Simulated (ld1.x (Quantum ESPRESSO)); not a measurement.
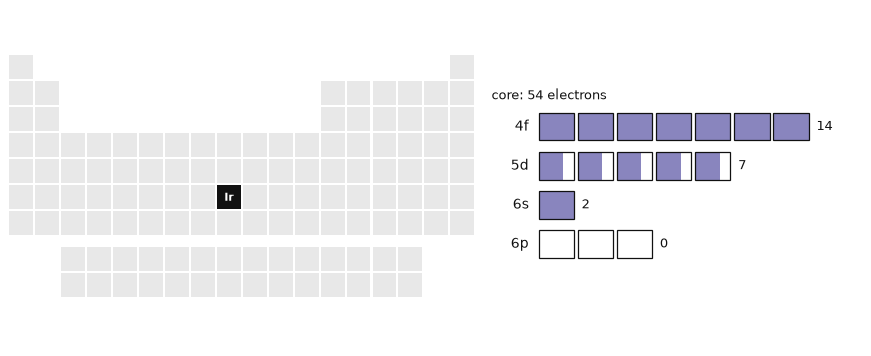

Left, the place of iridium in the periodic table; right, the valence shells of the reference configuration: a box for each of the 2l + 1 orbitals, shaded by the share of the shell that is filled, with the electron count at the right.

## Run report: Ir, pseudopotential generation (part 1 of 2)

System: iridium (Ir, Z = 77), core [Xe], reference valence 4f14 5d7 6s2 6p0, valence charge 23.
Method: TM semilocal potential, PBEsol, scalar-relativistic, made with ld1.x (Quantum ESPRESSO) 7.5.

### The input
```
 &input
   title='Ir', zed=77., rel=1, dft='PBESOL', iswitch=3,
   config='[Xe] 4f14 5d7 6s2 6p0',
   nld=4, rlderiv=3.60, eminld=-7.0, emaxld=5.0, deld=0.02
 /
 &inputp
   pseudotype=1, tm=.true., lloc=1,
   nlcc=.true.,
   file_pseudopw='Ir.pp', file_wfcaegen='ae.wfc', file_wfcncgen='nc.wfc'
 /
4
6S  1  0   2.00   0.00  2.25  2.25  0.0
5D  3  2   7.00   0.00  1.75  1.75  0.0
4F  4  3  14.00   0.00  0.75  0.75  0.0
6P  2  1   0.00   0.00  3.30  3.30  0.0
 &test
   configts(1)='4f14 5d7 6s2 6p0'
 /
```

### Input of the test run
```
 &input
   title='Ir', zed=77., rel=1, dft='PBESOL', iswitch=2,
   config='[Xe] 4f14 5d7 6s2 6p0'
 /
 &test
   file_pseudo='Ir.pp', nconf=8,
   configts(1)='4f14 5d7 6s2 6p0',
   configts(2)='4f14 5d7 6s1 6p0',
   configts(3)='4f14 5d7 6s0 6p0',
   configts(4)='4f14 5d6 6s0 6p0',
   configts(5)='4f14 5d5 6s0 6p0',
   configts(6)='4f14 5d6 6s2 6p1',
   configts(7)='4f14 5d8 6s1 6p0',
   configts(8)='4f14 5d7 6s0 6p1'
 /
```

Run as:
```bash
ld1.x < Ir.in > Ir.out
```

### Output
```
     Program LD1 v.7.5
     --------------------------- All-electron run ----------------------------

     Ir
     scalar relativistic calculation

     atomic number is 77.00
     dft =PBESOL   lsd =0 sic =0 latt =0  beta=0.20 tr2=1.0E-14
     Exchange-correlation= PBESOL
                           (   1   4  10   8   0   0   0)
     mesh =1277 r(mesh) = 100.10249 a.u. xmin = -7.00 dx = 0.01250
     1 Ry =  13.60569312 eV, c = 137.03599908

     n l     nl                  e(Ry)          e(Ha)          e(eV)
     1 0     1S 1( 2.00)     -5594.0849     -2797.0425    -76111.4027
     2 0     2S 1( 2.00)      -978.6108      -489.3054    -13314.6788
     2 1     2P 1( 6.00)      -850.1712      -425.0856    -11567.1679
     3 0     3S 1( 2.00)      -228.8751      -114.4376     -3114.0044
     3 1     3P 1( 6.00)      -191.3276       -95.6638     -2603.1449
     4 0     4S 1( 2.00)       -48.8016       -24.4008      -663.9799
     4 1     4P 1( 6.00)       -36.4881       -18.2440      -496.4457
     3 2     3D 1(10.00)      -150.0091       -75.0045     -2040.9777
     5 0     5S 1( 2.00)        -7.2056        -3.6028       -98.0372
     5 1     5P 1( 6.00)        -4.0218        -2.0109       -54.7200
     4 2     4D 1(10.00)       -21.3754       -10.6877      -290.8272
     4 3     4F 1(14.00)        -4.5746        -2.2873       -62.2412
     5 2     5D 1( 7.00)        -0.5274        -0.2637        -7.1757
     6 0     6S 1( 2.00)        -0.4685        -0.2343        -6.3746
     6 1     6P 1( 0.00)        -0.0864        -0.0432        -1.1753

     final scf error:  1.5E-15 reached in  29 iterations

     Etot =  -35645.010091 Ry,  -17822.505046 Ha, -484975.068666 eV

     Ekin =   39636.312895 Ry,   19818.156447 Ha,  539279.509771 eV
     Encl =  -88470.956069 Ry,  -44235.478034 Ha,-1203708.678568 eV
     Eh   =   13871.630101 Ry,    6935.815050 Ha,  188733.142268 eV
     Exc  =    -681.997018 Ry,    -340.998509 Ha,   -9279.042137 eV

     normalization and overlap integrals

     s(1S/1S) =  1.000000  <r> =   0.0174  <r2> =    0.0004  r(max) =   0.0108
     s(2S/2S) =  1.000000  <r> =   0.0736  <r2> =    0.0064  r(max) =   0.0620
     s(2P/2P) =  1.000000  <r> =   0.0662  <r2> =    0.0054  r(max) =   0.0514
     s(3S/3S) =  1.000000  <r> =   0.1905  <r2> =    0.0415  r(max) =   0.1749
     s(3P/3P) =  1.000000  <r> =   0.1914  <r2> =    0.0425  r(max) =   0.1749
     s(4S/4S) =  1.000000  <r> =   0.4234  <r2> =    0.2023  r(max) =   0.3990
     s(4P/4P) =  1.000000  <r> =   0.4507  <r2> =    0.2309  r(max) =   0.4195
     s(3D/3D) =  1.000000  <r> =   0.1733  <r2> =    0.0352  r(max) =   0.1414
     s(5S/5S) =  1.000000  <r> =   0.9773  <r2> =    1.0723  r(max) =   0.8880
     s(5P/5P) =  1.000000  <r> =   1.1336  <r2> =    1.4553  r(max) =   1.0062
     s(4D/4D) =  1.000000  <r> =   0.4785  <r2> =    0.2649  r(max) =   0.4247
     s(4F/4F) =  1.000000  <r> =   0.5352  <r2> =    0.3511  r(max) =   0.3940
     s(5D/5D) =  1.000000  <r> =   1.7201  <r2> =    3.5669  r(max) =   1.3083
     s(6S/6S) =  1.000000  <r> =   2.8841  <r2> =    9.5335  r(max) =   2.3838
     s(6P/6P) =  1.000000  <r> =   4.6016  <r2> =   25.3531  r(max) =   3.4253

     ------------------------ End of All-electron run ------------------------

     --------------------- Generating NC pseudopotential ---------------------

      Generating local pot.: lloc=1, matching radius rcloc =   3.3000

      Computing core charge for nlcc:

       r > 0.31 : true rho core
       r < 0.31 : rho core = a sin(br)/r    a= 164.53  b=   5.98

      Integrated core pseudo-charge :  30.95

      Wfc   6S  rcut= 2.239  Using Troullier-Martins method

      Wfc   5D  rcut= 1.744  Using Troullier-Martins method

      Wfc   4F  rcut= 0.745  Using Troullier-Martins method

     ------------------- End of pseudopotential generation -------------------

     --------------------------- All-electron run ----------------------------

     Ir
     scalar relativistic calculation

     atomic number is 77.00
     dft =PBESOL   lsd =0 sic =0 latt =0  beta=0.20 tr2=1.0E-14
     Exchange-correlation= PBESOL
                           (   1   4  10   8   0   0   0)
     mesh =1277 r(mesh) = 100.10249 a.u. xmin = -7.00 dx = 0.01250
     1 Ry =  13.60569312 eV, c = 137.03599908

     n l     nl                  e(Ry)          e(Ha)          e(eV)
     1 0     1S 1( 2.00)     -5594.0849     -2797.0425    -76111.4027
     2 0     2S 1( 2.00)      -978.6108      -489.3054    -13314.6788
     2 1     2P 1( 6.00)      -850.1712      -425.0856    -11567.1679
     3 0     3S 1( 2.00)      -228.8751      -114.4376     -3114.0044
     3 1     3P 1( 6.00)      -191.3276       -95.6638     -2603.1449
     4 0     4S 1( 2.00)       -48.8016       -24.4008      -663.9799
     4 1     4P 1( 6.00)       -36.4881       -18.2440      -496.4457
     3 2     3D 1(10.00)      -150.0091       -75.0045     -2040.9777
     5 0     5S 1( 2.00)        -7.2056        -3.6028       -98.0372
     5 1     5P 1( 6.00)        -4.0218        -2.0109       -54.7200
     4 2     4D 1(10.00)       -21.3754       -10.6877      -290.8272
     4 3     4F 1(14.00)        -4.5746        -2.2873       -62.2412
     5 2     5D 1( 7.00)        -0.5274        -0.2637        -7.1757
     6 0     6S 1( 2.00)        -0.4685        -0.2343        -6.3746
     6 1     6P 1( 0.00)        -0.0864        -0.0432        -1.1753

     final scf error:  1.5E-15 reached in  29 iterations

     Etot =  -35645.010091 Ry,  -17822.505046 Ha, -484975.068666 eV

     Ekin =   39636.312895 Ry,   19818.156447 Ha,  539279.509771 eV
     Encl =  -88470.956069 Ry,  -44235.478034 Ha,-1203708.678568 eV
     Eh   =   13871.630101 Ry,    6935.815050 Ha,  188733.142268 eV
     Exc  =    -681.997018 Ry,    -340.998509 Ha,   -9279.042137 eV

     normalization and overlap integrals

     s(1S/1S) =  1.000000  <r> =   0.0174  <r2> =    0.0004  r(max) =   0.0108
     s(2S/2S) =  1.000000  <r> =   0.0736  <r2> =    0.0064  r(max) =   0.0620
     s(2P/2P) =  1.000000  <r> =   0.0662  <r2> =    0.0054  r(max) =   0.0514
     s(3S/3S) =  1.000000  <r> =   0.1905  <r2> =    0.0415  r(max) =   0.1749
     s(3P/3P) =  1.000000  <r> =   0.1914  <r2> =    0.0425  r(max) =   0.1749
     s(4S/4S) =  1.000000  <r> =   0.4234  <r2> =    0.2023  r(max) =   0.3990
     s(4P/4P) =  1.000000  <r> =   0.4507  <r2> =    0.2309  r(max) =   0.4195
     s(3D/3D) =  1.000000  <r> =   0.1733  <r2> =    0.0352  r(max) =   0.1414
     s(5S/5S) =  1.000000  <r> =   0.9773  <r2> =    1.0723  r(max) =   0.8880
     s(5P/5P) =  1.000000  <r> =   1.1336  <r2> =    1.4553  r(max) =   1.0062
     s(4D/4D) =  1.000000  <r> =   0.4785  <r2> =    0.2649  r(max) =   0.4247
     s(4F/4F) =  1.000000  <r> =   0.5352  <r2> =    0.3511  r(max) =   0.3940
     s(5D/5D) =  1.000000  <r> =   1.7201  <r2> =    3.5669  r(max) =   1.3083
     s(6S/6S) =  1.000000  <r> =   2.8841  <r2> =    9.5335  r(max) =   2.3838
     s(6P/6P) =  1.000000  <r> =   4.6016  <r2> =   25.3531  r(max) =   3.4253

     ------------------------ End of All-electron run ------------------------

     Computing logarithmic derivative in   3.57857
     Computing logarithmic derivative in   3.57857
     Computing the partial wave expansion
     R is outside the sphere for l=    0 j= 0.00
       no projector for channel:   1
     R is outside the sphere for l=    2 j= 0.00
     R is outside the sphere for l=    3 j= 0.00

     ---------------------- Testing the pseudopotential ----------------------

     Ir
     scalar relativistic calculation

     atomic number is 77.00   valence charge is 23.00
     dft =PBESOL   lsd =0 sic =0 latt =0  beta=0.20 tr2=1.0E-14
     mesh =1277 r(mesh) = 100.10249 xmin = -7.00 dx = 0.01250

     n l     nl             e AE (Ry)        e PS (Ry)    De AE-PS (Ry)
     4 3     4F   1(14.00)       -4.57464       -4.57463       -0.00001
     3 2     5D   1( 7.00)       -0.52741       -0.52741        0.00000
     1 0     6S   1( 2.00)       -0.46853       -0.46853        0.00000
     2 1     6P   1( 0.00)       -0.08638       -0.08639        0.00000

     eps = 6.2E-15  iter =  6

     Etot =  -35645.010091 Ry,  -17822.505046 Ha, -484975.068666 eV
     Etotps =  -697.560840 Ry,    -348.780420 Ha,   -9490.798730 eV

     Ekin =    1081.681742 Ry,     540.840871 Ha,   14717.029838 eV
     Encl =    -948.063917 Ry,    -474.031958 Ha,  -12899.066712 eV
     Ehrt =     520.231910 Ry,     260.115955 Ha,    7078.115722 eV
     Ecxc =    -199.013342 Ry,     -99.506671 Ha,   -2707.714455 eV
     (Ecc =    -115.201172 Ry,     -57.600586 Ha,   -1567.391792 eV)
     Epseu=   -1152.397234 Ry,    -576.198617 Ha,  -15679.163123 eV

     ---------------------- End of pseudopotential test ----------------------
```

### Output of the test run (extracts)
```
     ---------------------- Testing the pseudopotential ----------------------

     Ir
     scalar relativistic calculation

     atomic number is 77.00   valence charge is 23.00
     dft =PBESOL   lsd =0 sic =0 latt =0  beta=0.20 tr2=1.0E-14
     mesh =1277 r(mesh) = 100.10249 xmin = -7.00 dx = 0.01250

     n l     nl             e AE (Ry)        e PS (Ry)    De AE-PS (Ry)
     4 3     4F   1(14.00)       -4.57464       -4.57463       -0.00001
     3 2     5D   1( 7.00)       -0.52741       -0.52741        0.00000
     1 0     6S   1( 2.00)       -0.46853       -0.46853        0.00000
     2 1     6P   1( 0.00)       -0.08638       -0.08639        0.00000

     eps = 4.2E-15  iter = 22

     Etot =  -35645.010091 Ry,  -17822.505046 Ha, -484975.068666 eV
     Etotps =  -697.560840 Ry,    -348.780420 Ha,   -9490.798718 eV

     Ekin =    1081.681742 Ry,     540.840871 Ha,   14717.029836 eV
     Encl =    -948.063918 Ry,    -474.031959 Ha,  -12899.066723 eV
     Ehrt =     520.231911 Ry,     260.115955 Ha,    7078.115731 eV
     Ecxc =    -199.013342 Ry,     -99.506671 Ha,   -2707.714455 eV
     (Ecc =    -115.201172 Ry,     -57.600586 Ha,   -1567.391792 eV)
     Epseu=   -1152.397233 Ry,    -576.198616 Ha,  -15679.163107 eV

     ---------------------- End of pseudopotential test ----------------------

     ---------------------- Testing the pseudopotential ----------------------

     Ir
     scalar relativistic calculation

     atomic number is 77.00   valence charge is 23.00
     dft =PBESOL   lsd =0 sic =0 latt =0  beta=0.20 tr2=1.0E-14
     mesh =1277 r(mesh) = 100.10249 xmin = -7.00 dx = 0.01250

     n l     nl             e AE (Ry)        e PS (Ry)    De AE-PS (Ry)
     4 3     4F   1(14.00)       -5.18540       -5.16929       -0.01611  !
     3 2     5D   1( 7.00)       -1.12932       -1.12756       -0.00176
     1 0     6S   1( 1.00)       -1.00062       -1.00200        0.00138
     2 1     6P   1( 0.00)       -0.52641       -0.52773        0.00132

     eps = 6.1E-15  iter = 24

     Etot =  -35644.280376 Ry,  -17822.140188 Ha, -484965.140389 eV
     Etotps =  -696.830262 Ry,    -348.415131 Ha,   -9480.858704 eV
     dEtot_ae =       0.729715 Ry
     dEtot_ps =       0.730577 Ry,   Delta E=      -0.000863 Ry

     Ekin =    1081.994757 Ry,     540.997378 Ha,   14721.288624 eV
     Encl =    -934.108019 Ry,    -467.054009 Ha,  -12709.187044 eV
     Ehrt =     506.761726 Ry,     253.380863 Ha,    6894.844531 eV
     Ecxc =    -198.603548 Ry,     -99.301774 Ha,   -2702.138931 eV
     (Ecc =    -115.201172 Ry,     -57.600586 Ha,   -1567.391792 eV)
     Epseu=   -1152.875178 Ry,    -576.437589 Ha,  -15685.665884 eV

     ---------------------- End of pseudopotential test ----------------------

     ---------------------- Testing the pseudopotential ----------------------

     Ir
     scalar relativistic calculation

     atomic number is 77.00   valence charge is 23.00
     dft =PBESOL   lsd =0 sic =0 latt =0  beta=0.20 tr2=1.0E-14
     mesh =1277 r(mesh) = 100.10249 xmin = -7.00 dx = 0.01250

     n l     nl             e AE (Ry)        e PS (Ry)    De AE-PS (Ry)
     4 3     4F   1(14.00)       -5.87306       -5.83787       -0.03519  !
     3 2     5D   1( 7.00)       -1.79637       -1.79358       -0.00280
     1 0     6S   1( 0.00)       -1.57837       -1.58264        0.00427
     2 1     6P   1( 0.00)       -1.02518       -1.03028        0.00510  !

     eps = 1.8E-15  iter = 24

     Etot =  -35642.994466 Ry,  -17821.497233 Ha, -484947.644695 eV
     Etotps =  -695.541265 Ry,    -347.770633 Ha,   -9463.321007 eV
     dEtot_ae =       2.015625 Ry
     dEtot_ps =       2.019575 Ry,   Delta E=      -0.003950 Ry

     Ekin =    1082.313092 Ry,     541.156546 Ha,   14725.619787 eV
     Encl =    -918.557069 Ry,    -459.278535 Ha,  -12497.605598 eV
     Ehrt =     492.298253 Ry,     246.149127 Ha,    6698.058957 eV
     Ecxc =    -198.159632 Ry,     -99.079816 Ha,   -2696.099139 eV
     (Ecc =    -115.201172 Ry,     -57.600586 Ha,   -1567.391792 eV)
     Epseu=   -1153.435909 Ry,    -576.717954 Ha,  -15693.295014 eV

     ---------------------- End of pseudopotential test ----------------------

     ---------------------- Testing the pseudopotential ----------------------

     Ir
     scalar relativistic calculation

     atomic number is 77.00   valence charge is 23.00
     dft =PBESOL   lsd =0 sic =0 latt =0  beta=0.20 tr2=1.0E-14
     mesh =1277 r(mesh) = 100.10249 xmin = -7.00 dx = 0.01250

     n l     nl             e AE (Ry)        e PS (Ry)    De AE-PS (Ry)
     4 3     4F   1(14.00)       -6.91072       -6.90120       -0.00952  !
     3 2     5D   1( 6.00)       -2.71335       -2.72007        0.00672  !
     1 0     6S   1( 0.00)       -2.30629       -2.31226        0.00597  !
     2 1     6P   1( 0.00)       -1.65218       -1.66072        0.00855  !

     eps = 8.8E-15  iter = 21

     Etot =  -35640.747362 Ry,  -17820.373681 Ha, -484917.071281 eV
     Etotps =  -693.292499 Ry,    -346.646250 Ha,   -9432.724988 eV
     dEtot_ae =       4.262729 Ry
     dEtot_ps =       4.268340 Ry,   Delta E=      -0.005611 Ry

     Ekin =    1080.706016 Ry,     540.353008 Ha,   14703.754416 eV
     Encl =    -896.302832 Ry,    -448.151416 Ha,  -12194.821273 eV
     Ehrt =     471.188164 Ry,     235.594082 Ha,    6410.841556 eV
     Ecxc =    -197.175037 Ry,     -98.587518 Ha,   -2682.703045 eV
     (Ecc =    -115.201172 Ry,     -57.600586 Ha,   -1567.391792 eV)
     Epseu=   -1151.708810 Ry,    -575.854405 Ha,  -15669.796642 eV

     ---------------------- End of pseudopotential test ----------------------
```

(Continued in part 2.) Outcome of the run: generated; 4f isn't converged at 400 Ry in the Bessel test.

The run behind this needed 2.3 s of wall time on one thread (processor not recorded).
